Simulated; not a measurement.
C5H4FNSi

Input

```
crystal:
  periodic: [false, false, false]
  atoms:
    - {symbol: C, position_ang: [-0.437766, 0.247638, 1.174699]}
    - {symbol: C, position_ang: [1.636498, -0.960027, -0.776786]}
    - {symbol: C, position_ang: [1.927615, -2.268368, -0.612950]}
    - {symbol: C, position_ang: [0.810821, -3.171611, -0.193051]}
    - {symbol: C, position_ang: [-0.403320, -2.609795, -0.009820]}
    - {symbol: F, position_ang: [-1.117978, -0.146324, -1.481880]}
    - {symbol: "N", position_ang: [-0.593523, 0.885317, 2.132147]}
    - {symbol: Si, position_ang: [-0.164740, -0.793359, -0.338459]}
    - {symbol: H, position_ang: [2.376454, -0.214496, -1.069708]}
    - {symbol: H, position_ang: [2.926224, -2.690451, -0.767231]}
    - {symbol: H, position_ang: [1.012721, -4.238058, -0.047775]}
    - {symbol: H, position_ang: [-1.281926, -3.173328, 0.305833]}
basis:
  gaussian:
    orbitals: def2-SVPD
hamiltonian:
  xc: pbe0
output:
  forces: true
  orbitals: {seedname: orbitals}
```

Launched as:

```sh
dft run input.yaml --threads 2 --pin off --max-ram 5220MiB --events-out events.jsonl --progress --plain --runs-dir runs
```

Geometry: B3LYP-D3(BJ)/def2-SVP.

Computed with isolated molecule in a Gaussian basis; Kohn-Sham density functional theory, functional PBE0.

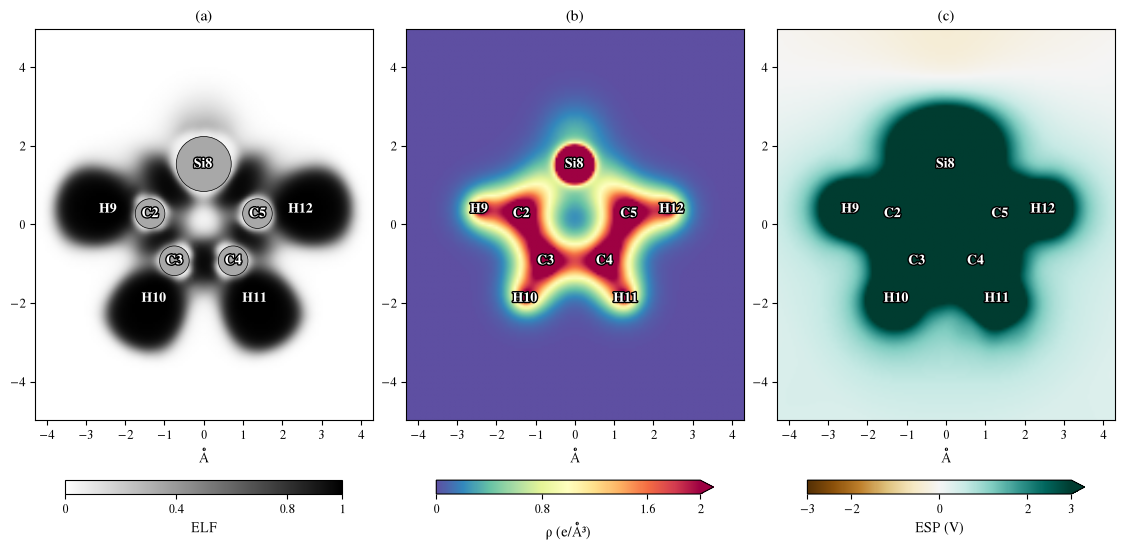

Figure 1. (a) ELF; (b) electron density; (c) molecular electrostatic potential on the plane of atoms C3, C4 and H11. Grey discs cover the atomic cores in the ELF map.

**Describe what can be read from this map.**

- The section cuts through C, Si and H sites.
- C–C (1.35 Å): ρ at the midpoint is about 2.2 e/Å³; the ELF peaks at about 0.95 between the atoms (localised, covalent bonding).
- C–Si (1.86 Å): ρ at the midpoint is about 0.99 e/Å³; the ELF peaks at about 0.95 between the atoms, as expected for a shared electron pair.
- C–H (1.09 Å): the density is about 1.9 e/Å³ at the midpoint; the ELF climbs to about 1 towards the hydrogen, as it does in any bond to H: an ordinary covalent bond to hydrogen.
- C–C (1.50 Å): ρ is about 1.7 e/Å³ halfway; the ELF peaks at about 0.95 between the atoms: a shared electron pair.
- In this plane, outside the dense part of the molecule, the potential is most negative (−0.4 V) near F6, which lies off the plane.

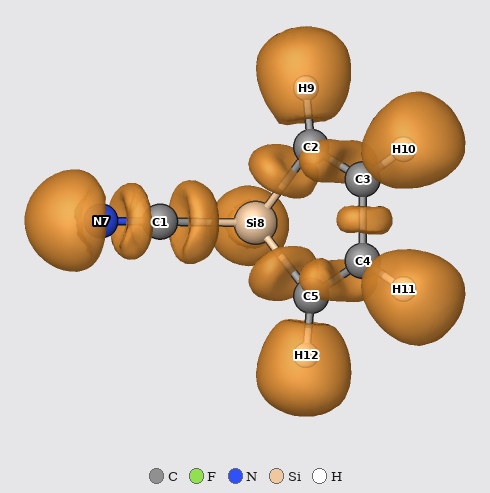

Figure 2. Isosurface of the electron localisation function at 0.8 (orange), seen at a tilt. Core shells and regions of very low density are left out.

**Describe the localisation domains.**

The ELF exceeds this value in three regions between bonded C–C atoms (shared pairs), one region between bonded C–N atoms (shared pairs), three regions between bonded C–Si atoms (shared pairs), four regions around hydrogen nuclei, one lobe on N, pointing away from the bonds (lone pairs) and one region wrapped around F (its lone pairs, merged into a ring or cap). Along the contacts the grid gives the following. C–N (1.16 Å): the ELF peaks at about 0.85 between the atoms: a multiple bond.

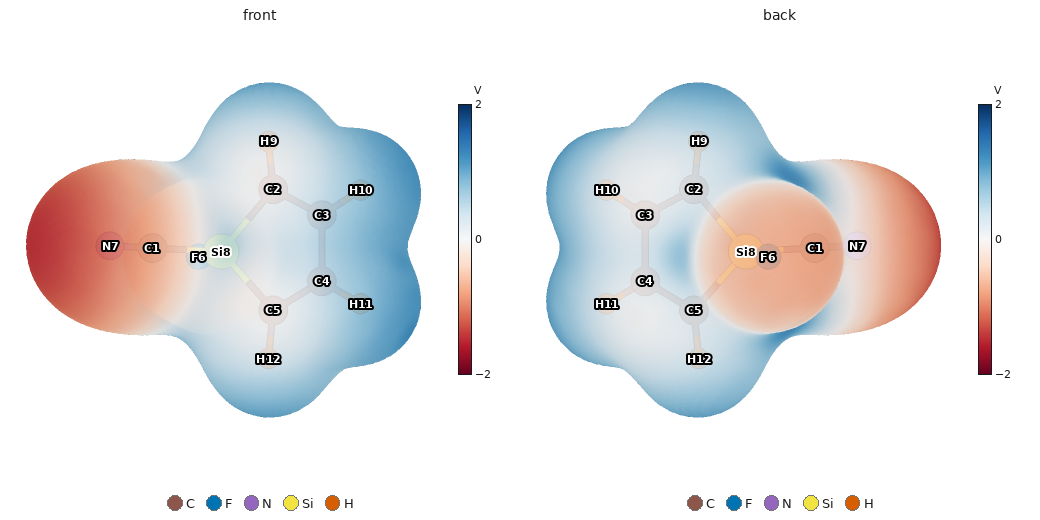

Figure 3. The molecular electrostatic potential painted on the density surface at 0.001 e/bohr³, seen from the front and from behind; the colour scale runs from red (negative) to blue (positive).

**Describe the electrostatic potential map.**

The most negative region (about −1.5 V, or −35 kcal/mol for a unit charge) lies over N7, the most positive (about +1.3 V, or +30 kcal/mol for a unit charge) over Si8 and H11. N7 is a likely acceptor of a hydrogen bond.

**What dipole moment does the calculation give?**

Its dipole moment is 4.56 D.

The run behind this (12 atoms in its input) needed 19 s of wall time on 2 threads of AMD EPYC (Zen 3). The host was shared, so the time is rough. The program was a development build.
